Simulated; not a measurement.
A series of calculations on CH₇FSn

### Relaxation

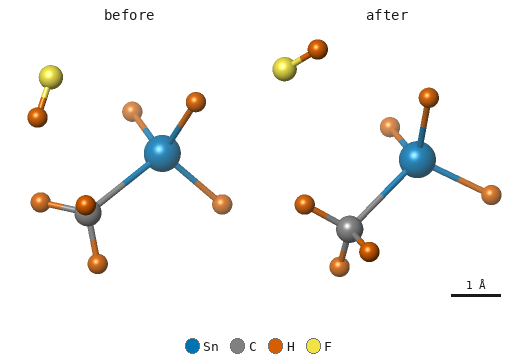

The structure of CH7FSn before (left) and after (right) a relaxation, at one scale.

Style: ball-and-stick. Shown at a tilt.

The run was meant to prepare an end point of a later path (reaction) calculation, from a guessed geometry; whether the relaxed structure still is that end point isn't judged here.

Level of theory: RHF/def2-SVP.

The input:
```yaml
crystal:
  periodic: [false, false, false]
  atoms:
    - { symbol: Sn, position_ang: [-0.149344, -0.146887, 0.080542] }
    - { symbol: C, position_ang: [-0.09539, -0.044715, 2.236597] }
    - { symbol: H, position_ang: [-0.768999, -0.78228, 2.67281] }
    - { symbol: H, position_ang: [0.90855, -0.251394, 2.612743] }
    - { symbol: H, position_ang: [-0.427021, 0.934993, 2.587324] }
    - { symbol: H, position_ang: [1.414668, -0.361514, -0.568936] }
    - { symbol: H, position_ang: [-0.899221, 1.242842, -0.571288] }
    - { symbol: H, position_ang: [-1.09195, -1.519104, -0.348589] }
    - { symbol: F, position_ang: [1.626114, 2.092932, 1.215876] }
    - { symbol: H, position_ang: [1.393594, 1.714327, 2.008021] }
basis:
  gaussian: { orbitals: def2-SVP }
hamiltonian:
  xc: hf
relax:
  f_tol: 0.03
  max_steps: 50
output:
  orbitals: {}
```

Run as
```bash
dft run input.yaml --threads 2 --pin off --max-ram 3072MiB --backend cpu --events-out ev --progress --plain --runs-dir out
```

Question: What changed between the two?

Answer: After 34 accepted moves (48 points after the start) the energy has fallen by 0.127 eV. The largest force component goes from 0.37 to 0.0043 eV/Å. The line search rejected the trial steps at points 3, 6, 9, 13, 16, 19, 24, 28 and more of the run, counted from 0. The forces were under the threshold at step 8 (counted from 0), but the run went on from there. The largest move after the best rigid fit is that of H10, 1.48 Å. Largest moves by element: H 1.48 Å, F 0.54 Å, C 0.35 Å, Sn 0.15 Å. Near-neighbour distances that change, for instance: Sn1–H6 1.707 → 1.721 Å, F9–H10 0.908 → 0.902 Å. Bond angles that change, for instance: C2–Sn1–H8 107.5° → 110.7°, H6–Sn1–H7 111.1° → 108.4°, H3–C2–H5 106.9° → 109.1°. Among other motions, groups turn about Sn1–C2 by about 55°. Cost: 83 s on 2 threads of Intel(R) Xeon(R) Platinum 8375C CPU @ 2.90GHz (Ice Lake) (shared host), peak memory 0.19 GiB.

Limits of the set-up: Hartree-Fock leaves out electron correlation.

### Relaxation

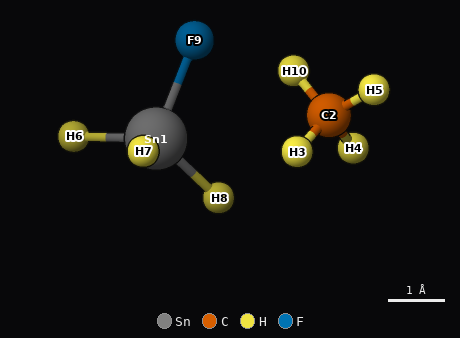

Starting structure of CH$_{7}$FSn. Style: ball-and-stick. Shown from a free direction.

The run was meant to prepare an end point of a later path (reaction) calculation, from a guessed geometry; whether the relaxed structure still is that end point isn't judged here.

Level of theory: RHF/def2-SVP.

Input
```yaml
crystal:
  periodic: [false, false, false]
  atoms:
    - { symbol: Sn, position_ang: [0.433718, 0.192557, -0.485] }
    - { symbol: C, position_ang: [-0.125579, 0.315876, 2.828665] }
    - { symbol: H, position_ang: [-1.081161, 0.276255, 2.304854] }
    - { symbol: H, position_ang: [0.260891, -0.693857, 2.957184] }
    - { symbol: H, position_ang: [-0.290909, 0.758227, 3.811669] }
    - { symbol: H, position_ang: [1.043087, 0.197892, -2.077187] }
    - { symbol: H, position_ang: [-1.100543, 0.915178, -0.385721] }
    - { symbol: H, position_ang: [0.543248, -1.342074, 0.229811] }
    - { symbol: F, position_ang: [1.624865, 1.332831, 0.460125] }
    - { symbol: H, position_ang: [0.603383, 0.926315, 2.280702] }
basis:
  gaussian: { orbitals: def2-SVP }
hamiltonian:
  xc: hf
relax:
  f_tol: 0.03
  max_steps: 50
```

Command:
```bash
dft run input.yaml --threads 2 --pin off --max-ram 3072MiB --backend cpu --events-out ev --progress --plain --runs-dir out
```

**Predict the outcome.**

After 29 accepted moves (35 points after the start) the energy has fallen by 4.06 kcal/mol. Largest force component: 0.86 eV/Å at the start, 0.027 eV/Å at the end. The line search rejected the trial steps at points 10, 17, 22, 29, 31, 33 of the run, counted from 0. The forces were under the threshold at step 11 (counted from 0), but the run went on from there. The atom that moves furthest after the best rigid fit is H8 (1.61 Å). Largest moves by element: H 1.61 Å, Sn 1.01 Å, C 0.94 Å, F 0.88 Å. Some distances before and after: Sn1–F9 1.901 → 1.933 Å, C2–H10 1.097 → 1.090 Å, Sn1–H6 1.705 → 1.701 Å.

Step by step:

```csv
step,"E − E(0), kcal/mol","largest force component, eV/Å",note
0,0.00,0.8622,
1,-2.87,0.1782,
2,-3.45,0.0592,
3,-3.55,0.1341,
4,-3.64,0.0888,
5,-3.68,0.0769,
6,-3.70,0.0699,
7,-3.73,0.0843,
8,-3.77,0.1264,
9,-3.81,0.0874,
10,-3.49,0.4363,rejected
11,-3.86,0.0075,
13,-3.88,0.1385,
14,-3.90,0.0769,
15,-3.92,0.0317,
17,-3.85,0.3434,rejected
18,-3.96,0.0806,
19,-3.97,0.1012,
21,-3.98,0.0799,
22,-3.97,0.0633,rejected
23,-4.00,0.0340,
24,-4.01,0.0329,
26,-4.02,0.0750,
27,-4.03,0.0570,
28,-4.04,0.0456,
30,-4.05,0.0493,
31,-4.03,0.1179,rejected
32,-4.05,0.0362,
34,-4.06,0.0172,
35,-4.06,0.0266,
```

Final geometry:

```xyz
10

Sn    0.5280    0.0982   -1.4870
C    -0.1744    0.4369    3.7603
H    -1.2631    0.3801    3.7143
H     0.2156   -0.4887    4.1851
H     0.1155    1.2748    4.3962
H     1.7118    0.7414   -2.5250
H    -1.0333    0.7021   -1.7858
H     0.5858   -1.5968   -1.3632
F     0.9951    0.7507    0.2717
H     0.2299    0.5806    2.7585
```

After the run, drawn alike:

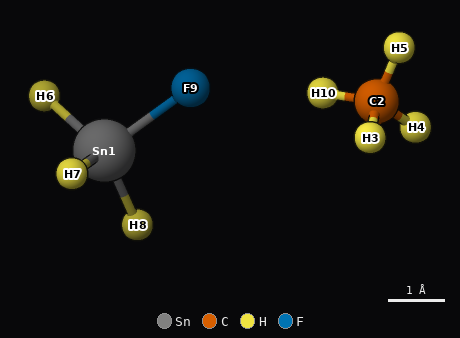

Limits of the set-up: Hartree-Fock leaves out electron correlation.

### Path

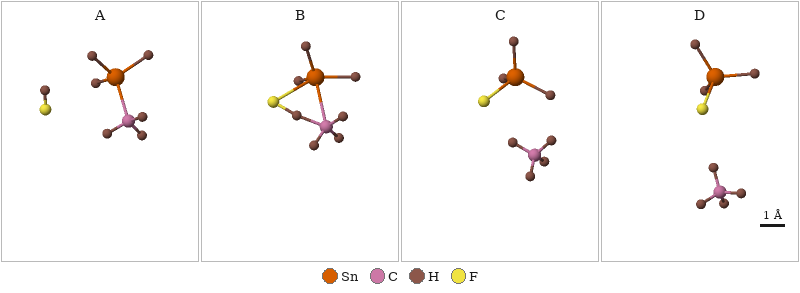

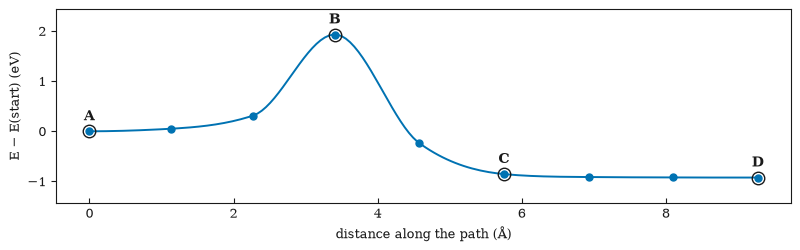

A nudged-elastic-band calculation for CH$_{7}$FSn, made up at the start of CH6Sn and HF. Images are numbered from 0 (start) to 8 (end). Frames A to D are images 0, 3, 5, 8. The picture is a ball-and-stick view, seen at a tilt.

Computed with RHF/def2-SVP. Run with 7 movable images; climbing image; force threshold 0.03 eV/Å; iteration limit 60; starting path through a guess of the saddle point.

Question: What happens along the path, and what is the barrier?

Answer: Breaking: F–H (0.90 → 2.61 Å), C–Sn (2.16 → 5.31 Å). Forming: C–H (3.85 → 1.09 Å), F–Sn (3.51 → 1.93 Å). The highest point, image 3, lies 1.93 eV above the start and 2.85 eV above the end; the end is at −0.92 eV relative to the start. The band is converged.

Limits of the set-up: the start holds two separate molecules, 2.5 Å apart at their closest, whose relative position is a soft coordinate and is computed without a dispersion correction; Hartree-Fock leaves out electron correlation.

Cost: 5.6 min on 2 threads of Intel(R) Xeon(R) Platinum 8375C CPU @ 2.90GHz (Ice Lake), with other jobs on the host, peak memory 0.21 GiB.
